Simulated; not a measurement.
**GaN₂H₇O: geometry relaxation (part 2 of 2)**

Continued. System: GaN₂H₇O. Method: RKS revPBE-D4/def2-SVP. The input holds or restrains some coordinates. It belongs to a series of runs on one base structure; here: pulled along the bonds that form and break, towards end A.

Geometry of the input (Å):
```
Ga 0.0000  0.0000  0.0000
O  0.0000  0.0000  2.1400
H  -0.9095  -0.2814  2.4771
N  1.6714  0.0000  -0.9650
H  2.1380  -0.9179  -1.2168
H  2.1227  0.9179  -1.2432
N  -1.6714  0.0000  -0.9650
H  -2.3403  -0.8164  -0.8664
H  -1.9204  0.8164  -1.5936
H  0.0838  1.7726  0.5897
H  0.0648  1.3714  1.5381
```

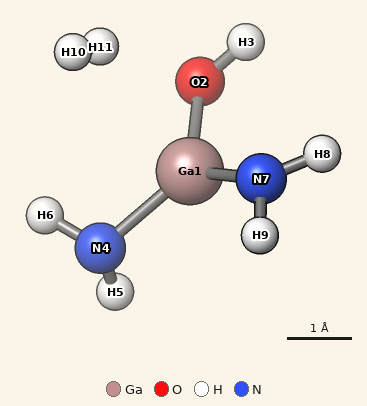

The geometry at step 9 of the log (ball-and-stick view, seen at a tilt; atoms are numbered from 1 in the order of the input).

## Trajectory as extended XYZ, continued
```
11
Properties=species:S:1:pos:R:3:forces:R:3 step=3 energy=-57503.12425
Ga   -0.0132   -0.3072    0.0627    0.0943   1.8841  -0.4301
O    -0.0130   -0.2727    2.0034   -0.5580  -0.7313  -0.9485
H    -0.9030   -0.2884    2.4596    0.7736  -0.0865  -0.8625
N     1.6441   -0.0149   -0.9437   -0.9260  -0.5491   0.7110
H     2.1340   -0.8870   -1.2144   -0.0102   0.8134   0.0254
H     2.1046    0.8819   -1.2263   -0.5057  -1.0284   0.4824
N    -1.6542   -0.0159   -0.9386    0.6396  -0.4719   0.9240
H    -2.3371   -0.7883   -0.8739   -0.0412   0.7123  -0.2362
H    -1.9041    0.7800   -1.5733    0.4717  -1.0932   0.5159
H     0.0990    2.0890    0.7701    0.0673   1.4428  -1.5844
H     0.0821    1.6860    1.3694   -0.0055  -0.8923   1.4030
11
Properties=species:S:1:pos:R:3:forces:R:3 step=4 energy=-57503.59735
Ga   -0.0224   -0.3332    0.0615    0.1453   1.5251  -1.5876
O    -0.0078   -0.3752    1.8761   -0.6649  -0.4451   0.7843
H    -0.8750   -0.3006    2.3697    0.8684  -0.1699  -0.9054
N     1.6093   -0.0474   -0.9135   -0.7694  -0.4699   0.5971
H     2.1333   -0.8783   -1.2074    0.0367   0.3117   0.0034
H     2.0645    0.8387   -1.1824   -0.3266  -0.4430   0.3179
N    -1.6501   -0.0378   -0.8859    0.4462  -0.2733   0.7320
H    -2.3569   -0.7777   -0.8640   -0.1711   0.2936  -0.0813
H    -1.8554    0.7155   -1.5653    0.3915  -0.6684   0.1948
H     0.1068    2.2704    0.8397    0.0422   1.6473  -1.5652
H     0.0930    1.7881    1.3664    0.0017  -1.3081   1.5100
11
Properties=species:S:1:pos:R:3:forces:R:3 step=5 energy=-57503.97583
Ga   -0.0580   -0.2569   -0.0543    0.1737   0.7244  -0.7108
O     0.0847   -0.4222    1.7457   -0.6514  -0.3373   0.8179
H    -0.7531   -0.3201    2.2723    0.6582  -0.1624  -0.6712
N     1.5625   -0.0605   -0.9895    0.1977  -0.1714  -0.2675
H     2.1927   -0.8800   -1.0475   -0.3378   0.3703   0.1355
H     2.1444    0.7978   -1.0381   -0.5350  -0.4447   0.3259
N    -1.7341    0.0227   -0.8380    0.2870   0.2324  -0.0459
H    -2.4606   -0.6904   -0.7172   -0.0419   0.2434  -0.1068
H    -1.8581    0.5852   -1.7077    0.2187  -0.7814   0.5492
H     0.0042    2.3138    0.9009   -0.2457   1.5015  -1.1115
H     0.1147    1.7732    1.3684    0.2765  -1.1749   1.0852
11
Properties=species:S:1:pos:R:3:forces:R:3 step=6 energy=-57504.02064
Ga   -0.0499   -0.1733   -0.1062   -0.0947   0.1063  -0.0987
O     0.1030   -0.4363    1.6830   -0.4885  -0.2748   0.6957
H    -0.7410   -0.3561    2.1937    0.5284  -0.0915  -0.4804
N     1.5306   -0.0552   -1.0694   -1.8781  -0.6746  -0.7319
H     2.1486   -0.8284   -0.9821    0.6927  -1.4425   0.1926
H     2.1153    0.7215   -0.9593    1.0851   2.1311   0.4061
N    -1.7347    0.0742   -0.8228    0.4607  -1.0261   3.1640
H    -2.4632   -0.6152   -0.6456   -0.1621  -0.0326   0.1220
H    -1.7902    0.4036   -1.7217   -0.1761   0.9988  -3.2901
H    -0.0141    2.3718    0.9709   -0.1694   1.0344  -0.5585
H     0.1346    1.7561    1.3544    0.2019  -0.7284   0.5793
11
Properties=species:S:1:pos:R:3:forces:R:3 step=7 energy=-57504.26287
Ga   -0.0429   -0.1347   -0.1224   -0.1753  -0.0832  -0.1744
O     0.1041   -0.4278    1.6566   -0.4660  -0.2586   0.7843
H    -0.7556   -0.3836    2.1415    0.5032  -0.0413  -0.3502
N     1.5257   -0.0166   -1.1001   -0.2628   0.1151  -0.5204
H     2.1013   -0.8526   -1.0571    0.1154  -0.5671   0.0391
H     2.1606    0.7291   -0.8359    0.1921   0.5531   0.2682
N    -1.7289    0.0792   -0.8348    0.1451  -0.1549   0.7804
H    -2.4872   -0.5355   -0.5205    0.0359   0.1456  -0.0420
H    -1.7799    0.2346   -1.8275   -0.1167  -0.0062  -0.8121
H    -0.0092    2.3957    1.0187   -0.2326   1.2512  -0.6521
H     0.1511    1.7749    1.3767    0.2616  -0.9538   0.6792
11
Properties=species:S:1:pos:R:3:forces:R:3 step=8 energy=-57504.32025
Ga   -0.0722   -0.1194   -0.1094   -0.1276  -0.0999  -0.3982
O     0.0648   -0.3921    1.6705   -0.4729  -0.2757   0.7711
H    -0.8110   -0.4226    2.1235    0.4704   0.0249  -0.2426
N     1.4931    0.0828   -1.0920    0.3133   0.3110  -0.1130
H     2.0175   -0.7995   -1.1644   -0.0437  -0.0085  -0.0077
H     2.1547    0.7581   -0.6686   -0.2292  -0.2257  -0.0225
N    -1.7410    0.0175   -0.8784   -0.0228  -0.1181  -0.1151
H    -2.5281   -0.5247   -0.4968    0.1607   0.1838  -0.1578
H    -1.7785    0.0512   -1.9072   -0.0660  -0.0776   0.2778
H     0.1647    2.4107    1.0177   -0.1745   1.4594  -0.8362
H     0.2750    1.8007    1.3999    0.1924  -1.1736   0.8442
11
Properties=species:S:1:pos:R:3:forces:R:3 step=9 energy=-57504.32995
Ga   -0.0635   -0.1352   -0.0943   -0.0999  -0.0374  -0.4053
O     0.0649   -0.3881    1.6942   -0.3748  -0.2293   0.5958
H    -0.8154   -0.4368    2.1306    0.3641   0.0258  -0.1674
N     1.4910    0.1459   -1.0873    0.9067   0.3156   0.4425
H     1.9623   -0.7612   -1.2885   -0.1369   0.4691   0.0930
H     2.1865    0.7154   -0.5223   -0.7170  -0.7717  -0.5928
N    -1.7248    0.0051   -0.8752   -0.2208  -0.2146  -0.3928
H    -2.5364   -0.4874   -0.4669    0.3078   0.2112  -0.2751
H    -1.7646    0.0020   -1.9141   -0.0666  -0.0471   0.6751
H     0.2188    2.4109    0.9632    0.0129   1.2842  -0.7589
H     0.2202    1.7921    1.3557    0.0245  -1.0057   0.7859
11
Properties=species:S:1:pos:R:3:forces:R:3 step=10 energy=-57504.37183
Ga   -0.0662   -0.1479   -0.0788   -0.0134  -0.0382  -0.5737
O     0.0171   -0.3746    1.7128   -0.2109  -0.1663   0.5811
H    -0.8651   -0.3406    2.1399    0.2455  -0.0276  -0.1365
N     1.4916    0.1974   -1.0529    0.2490  -0.0263   0.1834
H     1.9235   -0.6535   -1.4524   -0.1555   0.2017   0.0567
H     2.2195    0.6185   -0.4467   -0.2026  -0.1882  -0.1404
N    -1.7170   -0.0556   -0.8880    0.0078  -0.0617  -0.0513
H    -2.5305   -0.5286   -0.4826    0.0659   0.0314  -0.0903
H    -1.7688   -0.0492   -1.9131   -0.0263  -0.0124   0.1593
H     0.2711    2.3960    0.9730    0.0480   1.5912  -1.0143
H     0.2639    1.8005    1.3837   -0.0075  -1.3038   1.0258
11
Properties=species:S:1:pos:R:3:forces:R:3 step=11 energy=-57504.40515
Ga   -0.0843   -0.1431   -0.0615   -0.0376  -0.0135  -0.5148
O    -0.0283   -0.3200    1.7354    0.0116  -0.1959   0.4612
H    -0.9151   -0.3528    2.1399    0.0243   0.0050  -0.0243
N     1.4740    0.2669   -0.9970    0.1436  -0.1373   0.1195
H     1.8295   -0.5181   -1.5657   -0.0949   0.1680   0.0410
H     2.2389    0.5185   -0.3512   -0.0980  -0.0762  -0.0830
N    -1.7203   -0.1198   -0.9006    0.0233  -0.0057  -0.0239
H    -2.5322   -0.6061   -0.5150    0.0050  -0.0209  -0.0134
H    -1.7634   -0.0994   -1.9226   -0.0145  -0.0070   0.0250
H     0.4038    2.3982    0.9404    0.2048   1.5184  -1.1159
H     0.3365    1.8384    1.3927   -0.1675  -1.2351   1.1286
11
Properties=species:S:1:pos:R:3:forces:R:3 step=12 energy=-57504.42471
Ga   -0.1043   -0.1258   -0.0621    0.0553  -0.0754  -0.5059
O    -0.0167   -0.2812    1.7323    0.0321  -0.2127   0.4570
H    -0.8923   -0.3444    2.1513   -0.0698   0.0102   0.0447
N     1.4813    0.2735   -0.9276    0.0724  -0.0538   0.0086
H     1.7658   -0.3823   -1.6664   -0.0488   0.0817   0.0239
H     2.2609    0.3409   -0.2620    0.0413  -0.0197  -0.0385
N    -1.7306   -0.1209   -0.9138   -0.1251  -0.0135  -0.0383
H    -2.5035   -0.6709   -0.5333   -0.0405  -0.0075   0.0073
H    -1.7787   -0.1194   -1.9361    0.0475  -0.0019   0.0236
H     0.4348    2.4116    0.9187    0.3181   1.5203  -1.2219
H     0.3225    1.8816    1.3937   -0.2825  -1.2279   1.2395
11
Properties=species:S:1:pos:R:3:forces:R:3 step=13 energy=-57504.39527 accepted=F
Ga   -0.1038   -0.1294   -0.0564    0.0386  -0.0503  -0.4634
O    -0.0176   -0.2577    1.7398    0.0058  -0.2379   0.4682
H    -0.8919   -0.3112    2.1628   -0.0574   0.0030   0.0319
N     1.5023    0.2802   -0.8700    0.8395  -0.7179  -0.6196
H     1.7056   -0.2340   -1.7783   -0.1393   0.6673   1.2861
H     2.3111    0.1596   -0.2104   -0.6264   0.0338  -0.7357
N    -1.7295   -0.1249   -0.9178   -0.1770  -0.0419  -0.0024
H    -2.4897   -0.6953   -0.5348    0.0233   0.0406  -0.0111
H    -1.7723   -0.1531   -1.9403    0.0656  -0.0052   0.0188
H     0.4313    2.4182    0.9029    0.3598   1.4117  -1.1980
H     0.2936    1.9102    1.3974   -0.3325  -1.1032   1.2252
11
Properties=species:S:1:pos:R:3:forces:R:3 step=14 energy=-57504.43728
Ga   -0.0863   -0.1258   -0.0607   -0.0319  -0.0743  -0.4922
O    -0.0163   -0.2783    1.7362   -0.0411  -0.2080   0.4843
H    -0.8979   -0.3086    2.1518    0.0348   0.0020  -0.0321
N     1.5049    0.2655   -0.9272    0.0950  -0.1214   0.0618
H     1.7393   -0.3499   -1.7186   -0.0380   0.1211   0.0855
H     2.3109    0.2637   -0.2846   -0.1128  -0.0206  -0.1170
N    -1.7221   -0.1215   -0.9115    0.0009   0.0022   0.0206
H    -2.5053   -0.6556   -0.5251    0.0412   0.0093  -0.0105
H    -1.7589   -0.1424   -1.9337    0.0094  -0.0062   0.0002
H     0.4003    2.4166    0.9407    0.3352   1.4405  -1.1809
H     0.2705    1.8988    1.4276   -0.2927  -1.1445   1.1802
```

## Summary

- outcome: converged under the restraints of the input
- total energy: −57504.4373 eV
- mean-field energy: −57503.8980 eV
- largest force (length of the vector) at the end, held atoms and coordinates included: 1.893 eV/Å
- hardware: 4 threads of Arm Neoverse V2, 24 GiB of memory available, shared host
- wall time: 18 s (CPU time 63 s)
- peak memory: 0.14 GiB
